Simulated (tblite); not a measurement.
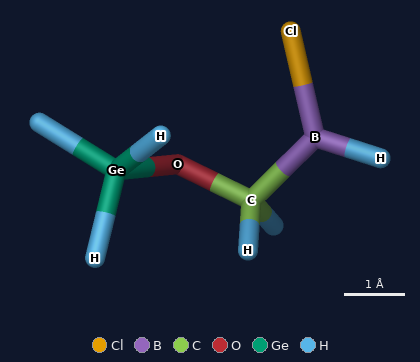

*The structure as given in the input (stick view, seen at a tilt). Sticks mark near contacts.*

# CH6BClGeO: geometry relaxation (part 1 of 4)

The run: geometry relaxation of CH6BClGeO. Method and program: IPEA1-xTB, R-SCC, GB solvent (tblite 0.8.0).

Input file (job.py)
```python
# IPEA1-xTB harmonic vibrations with ASE
import json
import numpy as np
from ase import Atoms
from rdkit import Chem
from rdkit.Chem import AllChem
from tblite.ase import TBLite
from ase.units import kcal, mol as mol_
from ase.units import Debye
from ase.optimize import LBFGS
from ase.vibrations import Vibrations
from ase.thermochemistry import IdealGasThermo

m = Chem.AddHs(Chem.MolFromSmiles('ClBC[O][GeH3]'))
AllChem.EmbedMolecule(m, randomSeed=8518)
AllChem.UFFOptimizeMolecule(m, maxIters=1000)
system = Atoms([a.GetSymbol() for a in m.GetAtoms()], positions=m.GetConformer().GetPositions())
start = system.get_positions()

system.calc = TBLite(
    method="IPEA1-xTB",
    accuracy=0.1,
    solvation=("gb", 20.7, "still"),
    verbosity=0,
)
opt = LBFGS(system, trajectory="opt.traj", logfile="-")
done = opt.run(fmax=0.005, steps=300)
print("converged:", done, "after", opt.nsteps, "steps")
print("Final positions (angstrom):")
for a in system:
    print(f"{a.symbol:<2} {a.x:12.6f} {a.y:12.6f} {a.z:12.6f}")
print(f"Energy: {system.get_potential_energy() / (kcal / mol_):.6f} kcal/mol")
print(f"Dipole: {np.linalg.norm(system.get_dipole_moment()) / Debye:.4f} D")
print("Charges:", np.round(system.get_charges(), 4))
vib = Vibrations(system, delta=0.005, nfree=4)
vib.run()
vib.summary()
nvib = 3 * len(system) - 6
keep = np.sort(np.argsort(np.abs(vib.get_energies()))[-nvib:])  # drop translations and rotations, keep imaginary modes
hnu = vib.get_energies()[keep]
thermo = IdealGasThermo(vib_energies=hnu, potentialenergy=system.get_potential_energy(), atoms=system, geometry="nonlinear",
                        symmetrynumber=1, spin=0.0, ignore_imag_modes=True)
G = thermo.get_gibbs_energy(temperature=373.15, pressure=100000.0)
H, S = thermo.get_enthalpy(373.15, verbose=False), thermo.get_entropy(373.15, 100000.0, verbose=False)
json.dump(dict(energy=system.get_potential_energy(), forces=system.get_forces().tolist(), dipole=system.get_dipole_moment().tolist(), charges=system.get_charges().tolist(),
               symbols=system.get_chemical_symbols(), start=start.tolist(), final=system.positions.tolist(), success=bool(done), hnu=[[e.real, e.imag] for e in hnu], G=G, H=H, S=S, zpe=thermo.get_ZPE_correction()), open("results.json", "w"))
```

Machine: 1 thread of Arm Neoverse V2, 24 GiB of memory available, shared host.

Command:
```bash
python job.py
```

The program's output
```
Step     Time          Energy          fmax
LBFGS:    0 17:47:04     -510.084339        3.869455
LBFGS:    1 17:47:04     -510.452025        2.377470
LBFGS:    2 17:47:04     -510.576813        2.715152
LBFGS:    3 17:47:04     -510.637418        0.443895
LBFGS:    4 17:47:04     -510.653340        0.410682
LBFGS:    5 17:47:04     -510.670086        0.263823
LBFGS:    6 17:47:04     -510.675040        0.222134
LBFGS:    7 17:47:04     -510.684649        0.226794
LBFGS:    8 17:47:04     -510.689315        0.214783
LBFGS:    9 17:47:04     -510.695669        0.278182
LBFGS:   10 17:47:04     -510.701703        0.260183
LBFGS:   11 17:47:04     -510.708571        0.260058
LBFGS:   12 17:47:04     -510.715228        0.258814
LBFGS:   13 17:47:04     -510.723101        0.329986
LBFGS:   14 17:47:04     -510.733014        0.447616
LBFGS:   15 17:47:04     -510.744599        0.438690
LBFGS:   16 17:47:04     -510.754235        0.318945
LBFGS:   17 17:47:04     -510.761478        0.302818
LBFGS:   18 17:47:04     -510.768555        0.386650
LBFGS:   19 17:47:04     -510.776028        0.404205
LBFGS:   20 17:47:04     -510.782235        0.279571
LBFGS:   21 17:47:04     -510.785750        0.123087
LBFGS:   22 17:47:04     -510.787314        0.136587
LBFGS:   23 17:47:04     -510.788802        0.156201
LBFGS:   24 17:47:04     -510.790963        0.156452
LBFGS:   25 17:47:04     -510.794584        0.167562
LBFGS:   26 17:47:04     -510.796306        0.158602
LBFGS:   27 17:47:04     -510.797984        0.101247
LBFGS:   28 17:47:04     -510.799402        0.116048
LBFGS:   29 17:47:04     -510.800826        0.114698
LBFGS:   30 17:47:04     -510.802094        0.150431
LBFGS:   31 17:47:04     -510.803346        0.134191
LBFGS:   32 17:47:04     -510.804668        0.108768
LBFGS:   33 17:47:04     -510.806191        0.119893
LBFGS:   34 17:47:04     -510.807589        0.106334
LBFGS:   35 17:47:04     -510.808426        0.072232
LBFGS:   36 17:47:04     -510.808902        0.054856
LBFGS:   37 17:47:04     -510.809347        0.051788
LBFGS:   38 17:47:04     -510.809821        0.073484
LBFGS:   39 17:47:04     -510.810357        0.078931
LBFGS:   40 17:47:04     -510.810916        0.067734
LBFGS:   41 17:47:04     -510.811366        0.054825
LBFGS:   42 17:47:04     -510.811637        0.037160
LBFGS:   43 17:47:04     -510.811796        0.044406
LBFGS:   44 17:47:04     -510.811931        0.033305
LBFGS:   45 17:47:04     -510.812099        0.040098
LBFGS:   46 17:47:04     -510.812297        0.040159
LBFGS:   47 17:47:04     -510.812465        0.043582
LBFGS:   48 17:47:04     -510.812606        0.035236
LBFGS:   49 17:47:04     -510.812787        0.042632
LBFGS:   50 17:47:04     -510.813059        0.051503
LBFGS:   51 17:47:04     -510.813454        0.060252
LBFGS:   52 17:47:04     -510.814003        0.068150
LBFGS:   53 17:47:04     -510.814833        0.090592
LBFGS:   54 17:47:04     -510.816349        0.147221
LBFGS:   55 17:47:04     -510.818862        0.225335
LBFGS:   56 17:47:04     -510.822063        0.293281
LBFGS:   57 17:47:04     -510.825631        0.312855
LBFGS:   58 17:47:04     -510.827944        0.232531
LBFGS:   59 17:47:04     -510.834431        0.136012
LBFGS:   60 17:47:04     -510.836310        0.149323
LBFGS:   61 17:47:04     -510.840238        0.168737
LBFGS:   62 17:47:04     -510.845485        0.287700
LBFGS:   63 17:47:04     -510.855932        0.499348
LBFGS:   64 17:47:04     -510.842272        0.786007
LBFGS:   65 17:47:04     -510.880812        0.319574
LBFGS:   66 17:47:04     -510.892952        0.542895
LBFGS:   67 17:47:04     -510.899933        0.768938
LBFGS:   68 17:47:04     -510.910965        0.184130
LBFGS:   69 17:47:04     -510.917062        0.203660
LBFGS:   70 17:47:04     -510.926359        0.410555
LBFGS:   71 17:47:04     -510.933803        0.171850
LBFGS:   72 17:47:04     -510.937953        0.178708
LBFGS:   73 17:47:04     -510.945121        0.147602
LBFGS:   74 17:47:04     -510.948726        0.191306
LBFGS:   75 17:47:04     -510.954112        0.249131
LBFGS:   76 17:47:04     -510.959146        0.196082
LBFGS:   77 17:47:04     -510.964090        0.229250
LBFGS:   78 17:47:04     -510.967855        0.209796
LBFGS:   79 17:47:04     -510.970297        0.140354
LBFGS:   80 17:47:04     -510.972537        0.132637
LBFGS:   81 17:47:04     -510.974500        0.150343
LBFGS:   82 17:47:04     -510.976569        0.152278
LBFGS:   83 17:47:04     -510.979200        0.195513
LBFGS:   84 17:47:04     -510.982881        0.198213
LBFGS:   85 17:47:04     -510.987538        0.190460
LBFGS:   86 17:47:04     -510.991947        0.257691
LBFGS:   87 17:47:04     -510.995980        0.149631
LBFGS:   88 17:47:04     -510.997239        0.303719
LBFGS:   89 17:47:04     -511.000154        0.142713
LBFGS:   90 17:47:04     -511.001407        0.088054
LBFGS:   91 17:47:04     -511.002272        0.076737
LBFGS:   92 17:47:04     -511.002781        0.079678
LBFGS:   93 17:47:04     -511.004041        0.077251
LBFGS:   94 17:47:04     -511.005111        0.078035
LBFGS:   95 17:47:05     -511.005907        0.136321
LBFGS:   96 17:47:05     -511.006410        0.075665
LBFGS:   97 17:47:05     -511.006843        0.170659
LBFGS:   98 17:47:05     -511.007537        0.111597
LBFGS:   99 17:47:05     -511.008237        0.084271
LBFGS:  100 17:47:05     -511.009388        0.057071
LBFGS:  101 17:47:05     -511.010524        0.116906
LBFGS:  102 17:47:05     -511.010856        0.034760
LBFGS:  103 17:47:05     -511.011048        0.033789
LBFGS:  104 17:47:05     -511.011147        0.048045
LBFGS:  105 17:47:05     -511.011259        0.028398
LBFGS:  106 17:47:05     -511.011441        0.025983
LBFGS:  107 17:47:05     -511.011507        0.023271
LBFGS:  108 17:47:05     -511.011556        0.018442
LBFGS:  109 17:47:05     -511.011590        0.018935
LBFGS:  110 17:47:05     -511.011623        0.015322
LBFGS:  111 17:47:05     -511.011641        0.013146
LBFGS:  112 17:47:05     -511.011662        0.017927
LBFGS:  113 17:47:05     -511.011691        0.019348
LBFGS:  114 17:47:05     -511.011743        0.022930
LBFGS:  115 17:47:05     -511.011824        0.024143
LBFGS:  116 17:47:05     -511.011889        0.016635
LBFGS:  117 17:47:05     -511.011930        0.015260
LBFGS:  118 17:47:05     -511.011963        0.017588
LBFGS:  119 17:47:05     -511.011998        0.019644
LBFGS:  120 17:47:05     -511.012032        0.017263
LBFGS:  121 17:47:05     -511.012060        0.012231
LBFGS:  122 17:47:05     -511.012079        0.010912
LBFGS:  123 17:47:05     -511.012091        0.010027
LBFGS:  124 17:47:05     -511.012097        0.007287
LBFGS:  125 17:47:05     -511.012099        0.003872
converged: True after 125 steps
Final positions (angstrom):
Cl     0.887114     1.595444     0.973643
B      1.665007     0.086959     0.775354
C      0.786710    -1.085440     0.195987
O     -0.590142    -0.828314    -0.128130
Ge    -1.605803     0.658322    -0.004066
H      2.806754    -0.023695     1.072145
H      1.274259    -1.480119    -0.711658
H      0.809617    -1.930343     0.905188
H     -1.908409     1.165763     1.361196
H     -2.865389     0.044040    -0.537920
H     -1.259718     1.797382    -0.896326
Energy: -11784.219042 kcal/mol
Dipole: 4.1479 D
Charges: [ 0.0834  0.0523  0.0385 -0.2418 -0.22    0.0251  0.0913  0.0913  0.0353
  0.0092  0.0353]
---------------------
  #    meV     cm^-1
---------------------
  0    0.5i      3.7i
  1    0.3i      2.3i
  2    0.2i      2.0i
  3    0.0i      0.0i
  4    0.0i      0.0i
  5    0.0i      0.0i
  6    6.1      48.9
  7   12.1      98.0
  8   20.5     165.0
  9   29.9     241.4
 10   45.1     364.0
 11   64.3     518.9
 12   72.7     586.4
 13   76.1     614.0
 14   76.9     620.5
 15   89.3     720.1
 16  107.3     865.2
 17  112.4     906.5
 18  112.7     909.2
 19  119.1     960.6
 20  121.1     976.4
 21  122.5     988.2
 22  146.2    1179.2
 23  159.7    1288.3
 24  165.0    1330.5
 25  176.6    1424.8
 26  191.3    1542.6
 27  321.2    2590.8
 28  327.9    2644.4
 29  333.6    2690.3
 30  392.2    3163.4
 31  415.2    3349.2
 32  416.7    3360.7
---------------------
Zero-point energy: 2.117 eV
Enthalpy components at T = 373.15 K:
===============================
Enthalpy components at T = 373.15 K:
===============================
E_pot               -511.012 eV
E_ZPE                  2.117 eV
Cv_trans (0->T)        0.048 eV
Cv_rot (0->T)          0.048 eV
Cv_vib (0->T)          0.177 eV
-------------------------------
U                   -508.621 eV
===============================
(C_v -> C_p)           0.032 eV
-------------------------------
H                   -508.589 eV
===============================

Entropy components at T = 373.15 K and P = 100000.0 Pa:
=================================================
{"":15s}{"S":13s}     {"T*S:13s}
S_trans (1 bar)    0.0018267 eV/K        0.682 eV
S_rot              0.0012417 eV/K        0.463 eV
S_elec             0.0000000 eV/K        0.000 eV
S_vib              0.0009210 eV/K        0.344 eV
S (1 bar -> P)    -0.0000000 eV/K       -0.000 eV
-------------------------------------------------
S                  0.0039894 eV/K        1.489 eV
=================================================

Free energy components at T = 373.15 K and P = 100000.0 Pa:
=======================
    H       -508.589 eV
 -T*S         -1.489 eV
-----------------------
    G       -510.078 eV
=======================
```

Trajectory as extended XYZ (Å, eV, eV/Å), 72 of the 126 frames kept, from step=0 to step=125
```
11
Properties=species:S:1:pos:R:3:forces:R:3 step=0 energy=-510.08434
Cl    1.8298    1.6061   -0.8095   -0.4770  -2.9505   2.4576
B     1.7972    0.1938    0.3805   -0.0161   1.7663  -1.5684
C     0.6147   -0.8803    0.3732    1.4451   0.8114  -0.2039
O    -0.3430   -0.5820   -0.6183   -1.4474  -0.0528  -0.5208
Ge   -1.6742    0.4019    0.1043   -0.7887   0.7551   0.1500
H     2.7003    0.0532    1.1288    0.3597   0.2885  -0.0184
H     1.0690   -1.8615    0.1251   -0.1520   0.1479   0.2079
H     0.1856   -0.9860    1.3958    0.0359  -0.0770  -0.1535
H    -2.4535   -0.4545    1.1352    0.7351   0.8909  -0.8040
H    -2.6414    0.8580   -1.0175    0.9094  -0.4633   0.9728
H    -1.0843    1.6513    0.8078   -0.6040  -1.1165  -0.5192
11
Properties=species:S:1:pos:R:3:forces:R:3 step=2 energy=-510.57681
Cl    1.8084    1.4988   -0.7203   -0.2888   1.2908  -1.0597
B     1.8145    0.2473    0.3437   -0.0102  -2.1173   1.6997
C     0.6475   -0.8488    0.3583   -0.1475   0.0578  -0.2034
O    -0.3892   -0.5873   -0.6264   -0.0968  -0.0614   0.2077
Ge   -1.7003    0.4261    0.1095    0.2662  -0.2321  -0.0907
H     2.7038    0.0697    1.1167    0.1974   0.2704  -0.1005
H     1.0634   -1.8526    0.1330   -0.0850   0.3529   0.0147
H     0.1943   -0.9859    1.3795    0.3115   0.1832  -0.4339
H    -2.4253   -0.4177    1.1046    0.0429   0.2263   0.0325
H    -2.6086    0.8411   -0.9820   -0.1011   0.0198  -0.1288
H    -1.1085    1.6093    0.7888   -0.0886   0.0099   0.0624
11
Properties=species:S:1:pos:R:3:forces:R:3 step=4 energy=-510.65334
Cl    1.8010    1.5115   -0.7301   -0.2784  -0.2023   0.2240
B     1.8122    0.2181    0.3650    0.0303  -0.1197   0.0739
C     0.6437   -0.8482    0.3537   -0.1553  -0.0350  -0.1358
O    -0.3917   -0.5889   -0.6227   -0.0435  -0.0763   0.0201
Ge   -1.6954    0.4225    0.1071    0.1119  -0.0437  -0.1176
H     2.7124    0.0751    1.1178    0.3034   0.1297   0.0779
H     1.0617   -1.8458    0.1330   -0.0188   0.0772  -0.0541
H     0.2009   -0.9820    1.3707    0.1398   0.1013  -0.1410
H    -2.4239   -0.4118    1.1051    0.0156   0.1821   0.0634
H    -2.6098    0.8409   -0.9839   -0.0263  -0.0183  -0.0553
H    -1.1111    1.6086    0.7898   -0.0788   0.0050   0.0446
11
Properties=species:S:1:pos:R:3:forces:R:3 step=5 energy=-510.67009
Cl    1.7850    1.4995   -0.7176   -0.2282  -0.0431   0.1252
B     1.8144    0.2054    0.3742    0.1125   0.0704   0.0020
C     0.6390   -0.8464    0.3449    0.0662  -0.0963   0.0079
O    -0.3987   -0.5931   -0.6210    0.0400  -0.0661  -0.1687
Ge   -1.6913    0.4215    0.1019    0.0414   0.0163  -0.0959
H     2.7279    0.0840    1.1199    0.1341   0.0306   0.0243
H     1.0597   -1.8390    0.1317    0.0212  -0.1480  -0.1353
H     0.2100   -0.9764    1.3598   -0.0456   0.0366   0.1432
H    -2.4200   -0.3987    1.1049   -0.0604   0.0842   0.1461
H    -2.6083    0.8386   -0.9835   -0.0729   0.0034  -0.1220
H    -1.1175    1.6046    0.7902   -0.0084   0.1118   0.0733
11
Properties=species:S:1:pos:R:3:forces:R:3 step=7 energy=-510.68465
Cl    1.7539    1.4903   -0.7001   -0.1419   0.1529   0.0221
B     1.8232    0.1958    0.3846    0.0041   0.0282  -0.0285
C     0.6402   -0.8528    0.3392    0.1571  -0.1250   0.1055
O    -0.3994   -0.6013   -0.6298    0.1578   0.0275   0.0284
Ge   -1.6856    0.4221    0.0917   -0.0576   0.0661   0.0194
H     2.7503    0.0939    1.1227   -0.0411  -0.0320  -0.0633
H     1.0590   -1.8443    0.1206   -0.0092  -0.1838  -0.0707
H     0.2148   -0.9689    1.3591   -0.0733  -0.0428   0.0545
H    -2.4204   -0.3798    1.1144    0.0124   0.1124   0.0095
H    -2.6121    0.8366   -0.9920    0.0101  -0.0251  -0.0371
H    -1.1241    1.6087    0.7950   -0.0184   0.0215  -0.0399
11
Properties=species:S:1:pos:R:3:forces:R:3 step=9 energy=-510.69567
Cl    1.7186    1.4941   -0.6837   -0.0876   0.1417   0.0663
B     1.8303    0.1913    0.3893   -0.0864  -0.0328  -0.0522
C     0.6506   -0.8677    0.3417    0.0478  -0.0496   0.0236
O    -0.3878   -0.6051   -0.6335    0.0665   0.1238   0.2401
Ge   -1.6835    0.4264    0.0840    0.0189   0.0184   0.0244
H     2.7657    0.0991    1.1205   -0.0890  -0.0250  -0.1125
H     1.0580   -1.8624    0.1069   -0.0389  -0.0759   0.0783
H     0.2137   -0.9667    1.3628    0.0424  -0.1229  -0.0977
H    -2.4206   -0.3574    1.1237    0.0524   0.0940  -0.0837
H    -2.6149    0.8334   -1.0025    0.0956  -0.0523   0.0332
H    -1.1301    1.6150    0.7963   -0.0216  -0.0195  -0.1197
11
Properties=species:S:1:pos:R:3:forces:R:3 step=11 energy=-510.70857
Cl    1.6696    1.5087   -0.6577   -0.0527   0.0404   0.1546
B     1.8329    0.1861    0.3897   -0.0815  -0.0185  -0.0566
C     0.6674   -0.8889    0.3464   -0.1143   0.0504  -0.0826
O    -0.3704   -0.6005   -0.6220   -0.1215   0.0593   0.1059
Ge   -1.6791    0.4332    0.0765    0.1238  -0.0298   0.0034
H     2.7766    0.1030    1.1088   -0.0307  -0.0070  -0.1036
H     1.0540   -1.8904    0.0969   -0.0399   0.0625   0.1758
H     0.2156   -0.9748    1.3620    0.1759  -0.1828  -0.0570
H    -2.4177   -0.3246    1.1292   -0.0027  -0.0206  -0.0416
H    -2.6106    0.8255   -1.0130    0.1162  -0.0517   0.0009
H    -1.1383    1.6226    0.7887    0.0274   0.0977  -0.0992
11
Properties=species:S:1:pos:R:3:forces:R:3 step=12 energy=-510.71523
Cl    1.6444    1.5176   -0.6411   -0.0436   0.0160   0.1660
B     1.8317    0.1828    0.3884   -0.0485   0.0126  -0.0411
C     0.6738   -0.8978    0.3470   -0.1426   0.0701  -0.0916
O    -0.3650   -0.5961   -0.6129   -0.1663  -0.0458  -0.0643
Ge   -1.6744    0.4362    0.0735    0.1131  -0.0140   0.0174
H     2.7800    0.1046    1.0996    0.0148  -0.0117  -0.0814
H     1.0508   -1.9028    0.0969   -0.0257   0.0912   0.1492
H     0.2209   -0.9839    1.3598    0.1857  -0.1751   0.0428
H    -2.4157   -0.3086    1.1299   -0.0434  -0.0780   0.0099
H    -2.6048    0.8199   -1.0175    0.0995  -0.0415  -0.0426
H    -1.1417    1.6281    0.7817    0.0569   0.1762  -0.0641
11
Properties=species:S:1:pos:R:3:forces:R:3 step=14 energy=-510.73301
Cl    1.5771    1.5425   -0.5882   -0.0137   0.0272   0.1296
B     1.8258    0.1740    0.3844    0.0056   0.0895   0.0089
C     0.6818   -0.9157    0.3433   -0.0747   0.0335  -0.0068
O    -0.3620   -0.5916   -0.5963   -0.1220  -0.3124  -0.2964
Ge   -1.6577    0.4451    0.0689   -0.0533   0.0993   0.1031
H     2.7905    0.1075    1.0706    0.0777  -0.0553  -0.0431
H     1.0412   -1.9279    0.1054    0.0342   0.0725  -0.0472
H     0.2464   -1.0181    1.3581    0.0818  -0.0499   0.2144
H    -2.4132   -0.2726    1.1319   -0.0729  -0.1259   0.0680
H    -2.5828    0.8029   -1.0317    0.0555  -0.0136  -0.1063
H    -1.1470    1.6540    0.7590    0.0818   0.2351  -0.0240
```

Timing: the tblite run behind this (11 atoms in its input) needed 2.5 s on one thread of Arm Neoverse V2. The machine was shared with other jobs.
